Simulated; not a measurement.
# Ta2NF2 monolayer: phonons and vibrational spectra

The cell of Ta2NF2 monolayer is at rest. What are its phonons? After the zone centre comes a 6×6×1 q mesh on a 12×12×1 k mesh.

Main program and level: unnamed code; DFT PBE, scalar-relativistic, plane waves, PAW.

### 1. Set-up

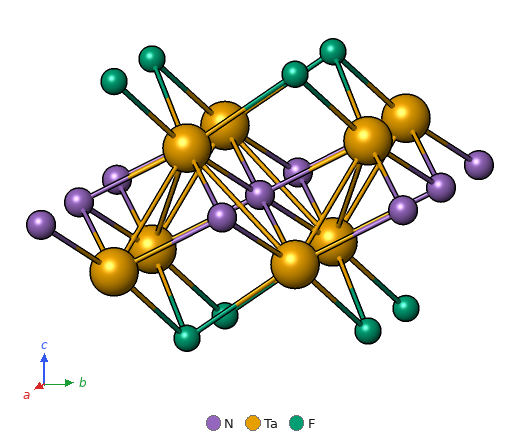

Start, viewed slightly off an axis; nitrogen purple, tantalum orange, fluorine teal. 2×2×1 cells are drawn. Some periodic images of atoms are drawn too.

The cell holds 5 atoms: 1 N, 2 Ta and 2 F. Cell: a = 3.303 Å, b = 3.303 Å, c = 33.200 Å, α = 90.0°, β = 90.0°, γ = 120.0°. Vacuum lies along c.

### 2. Linear response at the zone centre

The cell comes from relaxations at this level that are not shown. The zone centre comes first: it holds the modes that light can see, as far as symmetry allows. No field response is asked, since the mesh shows no gap.

Contents of input.yaml:

```yaml
crystal:
  lattice:
    - [3.302644516, 0.0, 0.0]
    - [-1.651322258, 2.8601740505, 0.0]
    - [0.0, 0.0, 33.2]
  atoms:
    - { symbol: "N", position: [0.0, 0.0, 0.3012048193] }
    - { symbol: Ta, position: [0.3333333333, 0.6666666667, 0.3310637257] }
    - { symbol: Ta, position: [0.6666666667, 0.3333333333, 0.2713459129] }
    - { symbol: F, position: [0.6666666667, 0.3333333333, 0.3712001814] }
    - { symbol: F, position: [0.3333333333, 0.6666666667, 0.2312094572] }
  periodic: [true, true, false]
kpoints:
  mp_grid: { grid: [12, 12, 1] }
hamiltonian:
  xc: pbe
scf:
  occupations: { method: methfessel_paxton, width: 0.15 }
output:
  eigenvalues: true
phonons:
  method: dfpt
```

On the command line:

```console
dft run input.yaml --threads 8 --pin off --max-ram 14336MiB --backend cpu --events-out ev --progress --plain --runs-dir out
```

Numbers of over 12 decimals in the logs are rounded to 6 here.

Log:

```text
Warning: crystal.symmetry: narrowed to the stabiliser of the run's FFT grids — unitary ops 12 → 6. A phonons.method: dfpt run fills in the rows of the dynamical matrix that it does not solve by its symmetry operations, which is exact only for operations that map its FFT grids onto themselves: filled in by any other, the frequencies could depend on the order in which like atoms are typed, or, by more than the grids' own error, on where the crystal sits among the grids' points. Excluded: 6 operations. The run can therefore solve more perturbations, solve them on more k-points, or both, and cost more. [rest of the remark cut]
Engine: dft, aarch64-unknown-linux-gnu
Pseudopotentials: kind: paw
Pseudopotential: N, paw, valence charge 5, recommended cutoff 420 eV (normal), N.paw
Pseudopotential: Ta, paw, valence charge 13, recommended cutoff 420 eV (normal), Ta.paw
Pseudopotential: F, paw, valence charge 7, recommended cutoff 420 eV (normal), F.paw
Functional definition: PBE
  parameter kappa = 0.804
  parameter beta = 0.066725
  exchange = pbe_x(kappa = kappa, mu = beta*pi^2/3)
  correlation = pbe_c(beta = beta)
Crystal: 5 atoms, lattice volume = 313.612 Å³
Basis set: ecut = 420 eV, 6243 PW (Γ), exchange–correlation on 48×48×450 points (8 copies of the dense FFT grid, shifted against one another)
Bands: 28, of which v1, the nominal top of the filled ones, is band 23 counted from 1 (22 counted from 0)
Symmetry: 12 space group operations
k-points: 43 of 144 (irreducible under 2 space group operations, time reversal used)
Non-local potential: N, projectors of the file, l = 0: 2, l = 1: 2, l = 2: 1
Non-local potential: Ta, projectors of the file, l = 0: 3, l = 1: 2, l = 2: 2, l = 3: 1
Non-local potential: F, projectors of the file, l = 0: 2, l = 1: 2, l = 2: 1
PAW form: soft (Blöchl's): semilocal exchange-correlation on the pseudo side does not see the compensation charge
PAW one-centre angular grid: N, 110 points (default); XC on 64 Gauss nodes
PAW one-centre angular grid: Ta, 590 points (default); XC on 64 Gauss nodes
PAW one-centre angular grid: F, 110 points (default); XC on 64 Gauss nodes
Initial density: superposition of atomic densities (neutral atoms: chi_scale 0, normalization atom), corrected by the library's trained network
Initial wavefunctions: pseudopotential atomic-orbital guess
Functional: x = pbe(κ = 0.804, μ = 0.219515), c = pbe(β = 0.066725)
SCF iter   1: F=—  HF=-21867.251258 eV  |F-HF|=—  |Δ(HF+E_count)|=         —  Δρ=4.42e-3  dr2=6.05e-2  ethr=1.77e-3  ⟨swp⟩=11.5  Hψ=8612  notcnv=0
preconditioner: auto → LDOS  [insulator: Δε(μ)=0.153 eV  Ē_g=9.116 eV  σ=0.150 eV  W_gap=0.68  n_scr=20 (ndim 8)  ℏωp=10.5 eV  f_vac=0.784  D(μ)=1.68/eV (n_scr^D=10)  ε∞_Penn≈2.3  β→1.0]
SCF iter   2: F=—  HF=-21867.245326 eV  |F-HF|=—  |Δ(HF+E_count)|=   5.93e-3  S|Δr|=    0.00e0  Δρ=1.83e-3  dr2=8.71e-3  ethr=1.34e-4  ⟨swp⟩=3.6  Hψ=3298  notcnv=0  defer=26
SCF iter   3: F=—  HF=-21867.243616 eV  |F-HF|=—  |Δ(HF+E_count)|=   1.71e-3  S|Δr|=    0.00e0  Δρ=7.45e-4  dr2=1.43e-3  ethr=1.94e-5  ⟨swp⟩=3.8  Hψ=3109  notcnv=0  defer=26
SCF iter   4: F=—  HF=-21867.243283 eV  |F-HF|=—  |Δ(HF+E_count)|=   3.34e-4  S|Δr|=    0.00e0  Δρ=1.26e-4  dr2=4.63e-5  ethr=3.17e-6  ⟨swp⟩=3.1  Hψ=2435  notcnv=0  defer=26
SCF iter   5: F=—  HF=-21867.243304 eV  |F-HF|=—  |Δ(HF+E_count)|=   2.19e-5  S|Δr|=    0.00e0  Δρ=4.07e-5  dr2=3.82e-6  ethr=1.03e-7  ⟨swp⟩=3.8  Hψ=2903  notcnv=0  defer=26
SCF iter   6: F=—  HF=-21867.243128 eV  |F-HF|=—  |Δ(HF+E_count)|=   1.77e-4  S|Δr|=    0.00e0  Δρ=8.70e-6  dr2=1.97e-7  ethr=8.48e-9  ⟨swp⟩=3.2  Hψ=2654  notcnv=0  defer=18
SCF iter   7: F=—  HF=-21867.243128 eV  |F-HF|=—  |Δ(HF+E_count)|=   6.69e-7  S|Δr|=    0.00e0  Δρ=1.62e-6  dr2=4.71e-9  ethr=4.37e-10  ⟨swp⟩=3.9  Hψ=2816  notcnv=0  defer=18
SCF iter   8: F=—  HF=-21867.243129 eV  |F-HF|=—  |Δ(HF+E_count)|=   4.63e-8  S|Δr|=    0.00e0  Δρ=3.18e-7  dr2=1.42e-10  ethr=1.05e-11  ⟨swp⟩=3.6  Hψ=2815  notcnv=0  defer=18
SCF iter   9: F=—  HF=-21867.243129 eV  |F-HF|=—  |Δ(HF+E_count)|=   5.60e-9  S|Δr|=    0.00e0  Δρ=7.04e-8  dr2=1.02e-11  ethr=1.00e-12  ⟨swp⟩=22.3  Hψ=11805  notcnv=0
SCF iter  10: F=-21867.243129 eV  HF=-21867.243129 eV  |F-HF|=1.60e-10  |Δ(HF+E_count)|=  4.73e-11  S|Δr|=    0.00e0  Δρ=1.40e-8  dr2=4.86e-13  ethr=1.00e-12  ⟨swp⟩=9.4  Hψ=7638  notcnv=0
SCF 1 converged in 10 iterations: F = -21867.243129 eV  dr2 = 4.86e-13
  greatest PAW one-centre occupation: 0.999 electrons in one spin orbital (limit 2), on the Ta atom at site 2 (counted from 0), in its partial waves of l = 0
DFPT response loops at Γ: preconditioner auto → none (partly filled bands, converged f_vac=0.785); β = 0.50; Broyden in place of MSR1
SCF converged after 10 iterations
Stability not checked: this state was not tested for a lower state beside it, because cold or Methfessel-Paxton smearing, or corrected tetrahedra, fill the levels in a way that the test cannot read (fill_not_monotonic; see scf.lower_state_search)
Free energy (F): -21867.243129 eV
Harris-Foulkes:  -21867.243129 eV  (|F-HF|=1.60e-10)
Internal energy: -21867.244980 eV  (E = F + TS)
E sigma→0 (E₀):  -21867.243592 eV
Entropy (-TS):   0.001852 eV (0.370 meV/atom)
Fermi energy:    -3.644236 eV
--- Per-component energies (eV) ---
  E_band       = -1159.140272
  E_kinetic    = 1281.769754
  E_local      = -128525.088286  (includes V_loc(G=0)·N_el)
  E_nonlocal   = 222.715473
  E_hartree    = 63464.756657
  E_xc         = -657.317925
  E_vxc        = -690.043774  (∫ρ·V_xc dr)
  E_paw        = -17322.198514  (= ΣΔE_a)
  E_vpaw       = -378.011224  (= ΣTr[D̂ρ^β])
  E_aug_tail   = 0.004594  (compensation charges beyond the density's cutoff)
  E_ewald      = 59668.113267
  E_smearing   = 0.001852  (= −TS)
  E_closure    = -0.000000  (closes the sum)
  Σ components = -21867.243129   (vs F -21867.243129, Δ=0.00e0)
--- Band table (eV; the first three rows and the last of 43) ---
  k-point 0: bands = [... 19 lower, -9.9908, -6.0481, -6.0481, -4.3233, -3.7453, -2.4446, -1.9990, -1.9990, ... 1 higher]
  k-point 1: bands = [... 19 lower, -9.9624, -6.2098, -5.9122, -4.1401, -3.4234, -2.6569, -2.4450, -2.0153, ... 1 higher]
  k-point 2: bands = [... 19 lower, -9.9438, -6.5332, -5.5308, -3.9745, -2.9553, -2.7573, -2.4908, -1.9766, ... 1 higher]
  k-point 42: bands = [... 19 lower, -10.0713, -6.1838, -5.5922, -3.5299, -1.8891, -1.8647, -1.3506, -0.9984, ... 1 higher]
--- Phonons (Γ-DFPT): 10 representative perturbations + reference, on 43 of 144 k-points (Σ response iterations 55) ---
  ASR residual: 2.481e-5 → 0.000e0 eV/Å²; symmetrization residual: 7.979e-6 eV/Å²
  The last average, over the group as it would stand without the narrowing to the FFT grids, took up to 3.983e-6 eV/Å² of the zone centre's force constants
  ASR residual per site (eV/Å²): 4.53e-6 5.53e-6 1.44e-5 2.48e-5 2.28e-5
  Γ frequencies (cm⁻¹): 0.00 0.00 0.00 107.82 107.82 179.16 179.16 193.19 193.19 229.62 343.35 360.80 425.74 608.66 608.66
  non-analytic LO–TO correction: not included (Born effective charges unavailable; polar crystals: no LO–TO splitting at Γ)
```

The job ended after 76 s (8 threads of Arm Neoverse V2, shared host; peak memory 1.7 GiB).

In the SCF lines HF is the Harris–Foulkes energy and dr2 the Hartree energy of the density residual, in eV; the loop may stop once dr2 is under the threshold and the program's other checks hold. Hψ counts applications of the Hamiltonian.

This step gave:

```
gap on the k-mesh                                       : 0 eV
sum-rule residual before enforcement                    : 2.48e-5 eV/Å²
point group                                             : -3m
area per atom                                           : 1.889 Å²
highest optical mode at the zone centre (no LO-TO term) : 608.7 cm⁻¹
lowest optical zone-centre mode                         : 107.8 cm⁻¹
```

Patterns of degenerate modes are one choice out of their space. The modes at Γ (shares of kinetic energy by element, %):

```csv
mode,frequency (cm⁻¹),symmetry,N %,Ta %,F %
1,0.0,acoustic,3,87,9
2,0.0,acoustic,3,87,9
3,0.0,acoustic,3,87,9
4,107.8,Eg,0,73,27
5,107.8,Eg,0,73,27
6,179.2,Eu,0,9,91
7,179.2,Eu,0,9,91
8,193.2,Eg,0,27,73
9,193.2,Eg,0,27,73
10,229.6,A1g,0,80,20
11,343.4,A2u,9,12,79
12,360.8,A1g,0,20,80
13,425.7,A2u,88,1,12
14,608.7,Eu,96,4,0
15,608.7,Eu,96,4,0
```

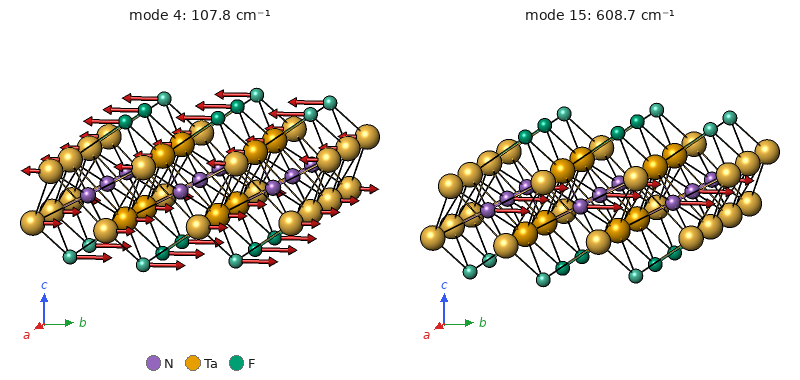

Displacement patterns of modes 4 and 15 at Γ; arrows are exaggerated. 2×2×1 cells are drawn. Some periodic images of atoms are drawn too.

Before it was imposed, the acoustic sum rule was missed by 2.5e-5 eV/Å². Small misses are needed for a sound result but don't prove that mesh and cutoff are converged. The lowest optical mode is real, 108 cm⁻¹.

### 3. Phonons on a q mesh

Stability and thermal properties need the whole zone. Linear response on a 6×6×1 q mesh gives force constants as far as a supercell of that size would.

input.yaml: that of step 2 with these lines changed.

```diff
@@ -22 +22,10 @@
   method: dfpt
+  qmesh: [6, 6, 1]
+  temperatures: { t_max: 1000, t_step: 50 }
+  qpath:
+    path:
+      - [0.0, 0.0, 0.0]
+      - [0.5, 0.0, 0.0]
+      - [0.33333333, 0.33333333, 0.0]
+      - [0.0, 0.0, 0.0]
+    npoints: 10
```

Log:

```text
[...]
Crystal: 5 atoms, lattice volume = 313.612 Å³
Basis set: ecut = 420 eV, 6243 PW (Γ), exchange–correlation on 48×48×450 points (8 copies of the dense FFT grid, shifted against one another)
Bands: 28, of which v1, the nominal top of the filled ones, is band 23 counted from 1 (22 counted from 0)
Symmetry: 12 space group operations
k-points: 19 of 144 (irreducible under 6 space group operations, time reversal used)
[...]
SCF iter   1: F=—  HF=-21867.251198 eV  |F-HF|=—  |Δ(HF+E_count)|=         —  Δρ=4.42e-3  dr2=6.06e-2  ethr=1.77e-3  ⟨swp⟩=11.5  Hψ=3816  notcnv=0
[...]
SCF iter  10: F=-21867.243129 eV  HF=-21867.243129 eV  |F-HF|=6.18e-11  |Δ(HF+E_count)|=  1.64e-10  S|Δr|=    0.00e0  Δρ=1.50e-8  dr2=5.35e-13  ethr=1.00e-12  ⟨swp⟩=9.6  Hψ=3353  notcnv=0
SCF 1 converged in 10 iterations: F = -21867.243129 eV  dr2 = 5.35e-13
[...]
phonons: the bands overlap, so this run is a metal and interpolates without the dipole-dipole term. If the crystal is really an insulator or semiconductor, its LO-TO splitting is missing
NSCF: frozen V_eff on 19 k-points
WARN: eigensolver did not converge (k=1): 1 band(s) unlocked after 2 eigensolves, warm-restarted (20 sweeps on the last) at ethr=1.69e-12 eV (storage-precision floor; scheduled 1.00e-12 eV) (lowest unlocked band 27, counted from 0; max residual 3.05e-5 eV among the unlocked bands, 3.05e-5 eV over every band; other slots of this pass that fall short are told together in one closing line; warning suppressed until the next SCF loop or pass starts)
WARN: eigensolver did not converge in 3 slots of this pass, the one above among them; of largest residual over every band (k=3): 1 band(s) unlocked (lowest unlocked band 27, counted from 0; max residual 2.87e-4 eV among the unlocked bands, 2.87e-4 eV over every band); of lowest unlocked band (k=1): band 27
[...]
DFPT response loops at q = (0, 0, 0) (fractional): preconditioner auto → none (partly filled bands, converged f_vac=0.785); β = 0.50; Broyden in place of MSR1
[...]
SCF converged after 10 iterations
[...]
Free energy (F): -21867.243129 eV
[...]
Internal energy: -21867.244980 eV  (E = F + TS)
E sigma→0 (E₀):  -21867.243592 eV
Entropy (-TS):   0.001852 eV (0.370 meV/atom)
Fermi energy:    -3.644236 eV
[...]
--- Band table (eV; the first three rows and the last of 19) ---
  k-point 0: bands = [... 19 lower, -9.9908, -6.0481, -6.0481, -4.3233, -3.7453, -2.4446, -1.9990, -1.9990, ... 1 higher]
  k-point 1: bands = [... 19 lower, -9.9624, -6.2098, -5.9122, -4.1401, -3.4234, -2.6569, -2.4450, -2.0153, ... 1 higher]
  k-point 2: bands = [... 19 lower, -9.9438, -6.5332, -5.5308, -3.9745, -2.9553, -2.7573, -2.4908, -1.9766, ... 1 higher]
  k-point 18: bands = [... 19 lower, -10.1103, -5.2577, -5.2577, -5.1734, -1.5991, -1.5991, -1.2743, -0.4684, ... 1 higher]
--- Phonons (Γ-DFPT): 10 representative perturbations + reference (Σ response iterations 52) ---
  ASR residual: 1.558e-5 → 0.000e0 eV/Å²; symmetrization residual: 4.651e-6 eV/Å²
[...]
ASR residual per site (eV/Å²): 1.56e-5 1.05e-5 9.99e-6 7.74e-6 1.01e-5
[...]
--- Phonons (arbitrary-q DFPT): 7 irreducible q on the 6×6×1 mesh ---
  q = [0.0000, 0.0000, 0.0000] (star 1, of the zone-centre solve; hermiticity 3.37e-7, symmetrization 2.31e-14, taken by the last average 6.85e-8): -0.00 0.00 0.00 107.82 107.82 179.16 179.16 193.19 193.19 229.62 343.35 360.80 425.74 608.66 608.66
  q = [0.0000, 0.1667, 0.0000] (star 6, 15 solved perturbations on 78 of 144 k-point pairs; hermiticity 2.18e-7, symmetrization 4.07e-11, taken by the last average 2.19e-7): -65.41 -21.55 34.29 91.60 96.97 179.71 182.97 192.35 192.83 211.73 330.94 334.21 400.00 594.86 604.45
[...]
q = [0.1667, 0.1667, 0.0000] (star 6, 10 solved perturbations in 1110 linear systems a pass and spin channel, the states on 144 of 144 k-point pairs; hermiticity 5.50e-7, symmetrization 1.08e-10, taken by the last average 4.14e-7): -74.58 -38.25 78.74 89.81 119.02 170.90 182.77 183.08 193.26 203.35 313.45 327.40 389.75 604.52 605.43
[...]
sum rule: each row above includes the acoustic sum rule's correction from the zone centre's row sums; it moved no ω² by more than (0.55 cm⁻¹)²
  mesh force constants: q→R imaginary residual 2.90e-18; ASR residual 1.558e-5 → 0.000e0 eV/Å²; symmetrization residual 7.105e-15 eV/Å²
  interpolated dispersion: 31 rows × 15 modes
  density of states and harmonic sums: on the 24×24×1 q-mesh, interpolated from the force constants of a 6×6×1 supercell (no non-analytic term)
  largest difference from the sums on the solved wave vectors: F 3.41e-2 eV, S 4.00e-5 and C_V 6.26e-6 eV/K
  zero-point energy: 0.214083 eV/cell   skipped modes (ω ≤ 0): 124, of them read as no rigid motion or as one in doubt: 121 (2.010e0 modes/cell left out, lowest -124.07 cm⁻¹)   left out of the sums: 1.34e-1 of the cell's modes: C_V's classical limit lies that fraction below 3 k_B per atom; for a crystal, a wire or a layer, F and S can be off by more, and a phonons.interpolated_qmesh denser along its periods is the remedy for the sampling
```

Wall time 15 min (8 threads); peak memory 3 GiB.

This step gave:

```yaml
sum_rule_residual_before_enforcement: 1.56e-5 eV/Å²
lowest_frequency_on_the_path: -124.1 cm⁻¹
highest_frequency_on_the_path_or_at_a_solved_wavevector: 611.7 cm⁻¹
lowest_mode_on_the_q_mesh_acoustic_modes_at_gamma_apart: -124.1 cm⁻¹
```

Frequencies (cm⁻¹) solved at each irreducible wavevector; negative means imaginary. Frequencies by wavevector, by row:

```csv
q in reciprocal lattice units,star,mode 1,mode 2,mode 3,mode 4,mode 13,mode 14,mode 15
0 0 0,1,0,0,0,107.8,425.7,608.7,608.7
0 0.1667 0,6,-65.4,-21.6,34.3,91.6,400,594.9,604.5
0 0.3333 0,6,-73.4,-17.1,96.3,102.9,398.9,602,611.6
0 -0.5 0,3,-124.1,-33.6,100.2,123.9,401.9,585.2,602
0.1667 0.1667 0,6,-74.6,-38.2,78.7,89.8,389.8,604.5,605.4
0.1667 0.3333 0,12,-100.9,-84.3,63.4,120,396.4,593,605.2
0.3333 0.3333 0,2,-103.1,-82.2,-82.2,140.9,394,604.4,604.4
```

(Part 1 of 2 ends here.)

[Logs are printed without paths, hosts, clocks, repeated set-up lines and the standing remarks that a program may print on its own settings, such as how far it seeks lower states.]

[Hosts, paths, dates, database ids (printed as entryN), source tags and the programs' standing remarks are cut or masked in the printed files.]
